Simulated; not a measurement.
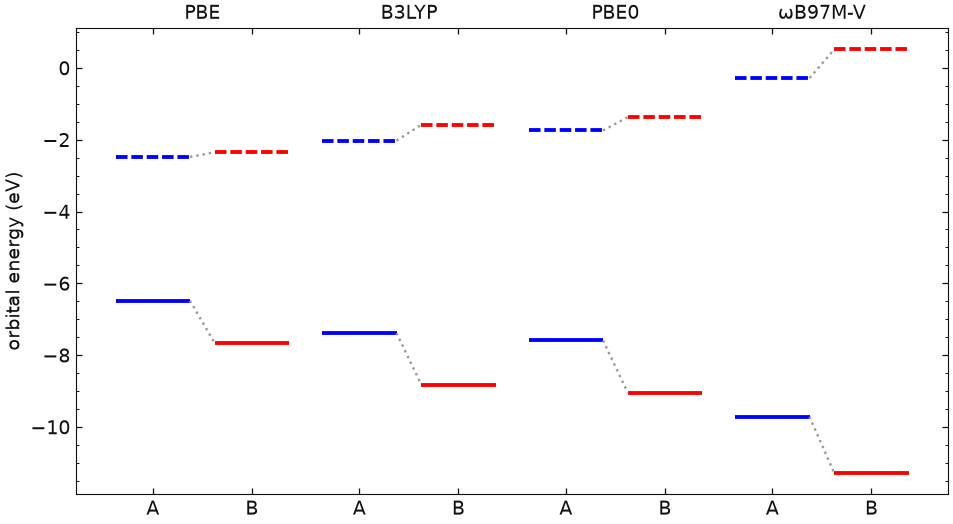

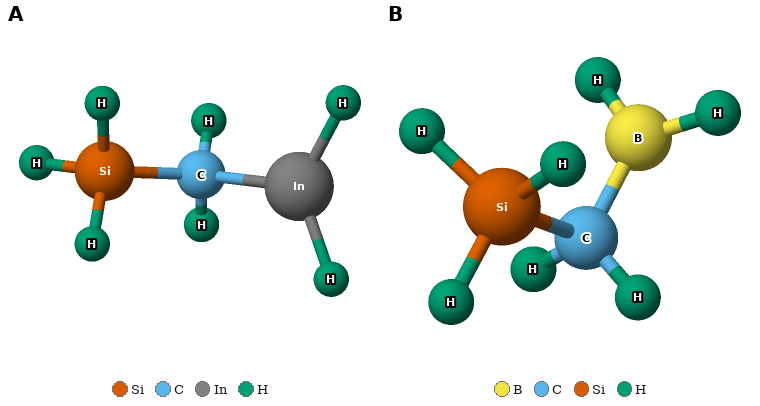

One change: A, CH₇InSi (SMILES [SiH3][CH2][InH2]), becomes B, CH₇BSi (SMILES BC[SiH3]). InH₂ on C is replaced by BH₂. HOMO (solid) and LUMO (dashed) computed in def2-TZVPP at PBE0-D4/def2-TZVP geometries, both minima by their frequencies, gas phase. Empty levels above zero depend strongly on the basis.

### What does the change do to HOMO and LUMO?

PBE: the HOMO falls by 1.19 eV, the LUMO rises by 0.13 eV, and the separation goes from 4.00 to 5.32 eV. B3LYP: the HOMO falls by 1.44 eV, the LUMO rises by 0.44 eV, and the separation goes from 5.36 to 7.24 eV. PBE0: the HOMO falls by 1.46 eV, the LUMO rises by 0.37 eV, and the separation goes from 5.85 to 7.68 eV. ωB97M-V: the HOMO falls by 1.57 eV, the LUMO rises by 0.80 eV, and the separation goes from 9.43 to 11.81 eV.

### Do the functionals agree on the effect?

They agree on the direction for both levels; the HOMO shift lies between −1.57 and −1.19 eV and the LUMO shift between 0.13 and 0.80 eV, while the separations themselves differ by up to 6.5 eV between functionals.

Known limits of this run: core potentials past krypton; spin-orbit coupling is left out, and with In it can shift these values.
